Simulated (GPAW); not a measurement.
# Bands of WTe₂ along high-symmetry lines

A single layer of WTe₂ with a hexagonal cell, 3.6 Å from its lowest to its highest nuclei, with a = 3.549 Å in the plane. The plot shows bands calculated in GPAW with the PBE functional (a plane-wave cutoff of 450 eV). Dots are the computed points. Zero is the top of the valence band.

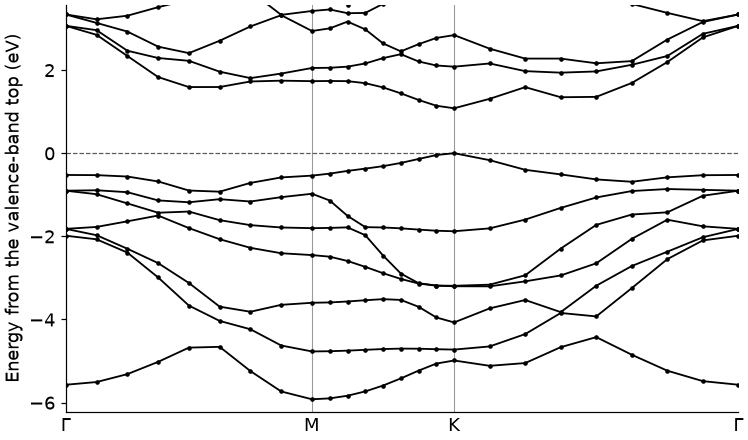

## Questions

1. Where on the path is the highest filled state?
2. Where does the lowest empty state lie?
3. Is the gap on this path direct, and how large is it?

## Answers

1. At K.
2. At K.
3. Direct, 1.08 eV.

Gaps from PBE tend to fall short of measured ones, often by a third or more. Spin–orbit coupling is left out.

Measured cost of this study's runs, whether or not they are used above (GPAW, PBE, Te2W, 3 atoms, cutoff 450 eV), all on 8 MPI ranks of Intel Xeon Platinum 8375C at 2.90GHz (Ice Lake), shared host:

| run | k-mesh | wall time |
| --- | --- | --- |
| SCF | 12×12×1 | 16 s |
| bands | – | 13 s |

Each time is that of one step. Some steps read the files of earlier runs, which need not all be listed here.
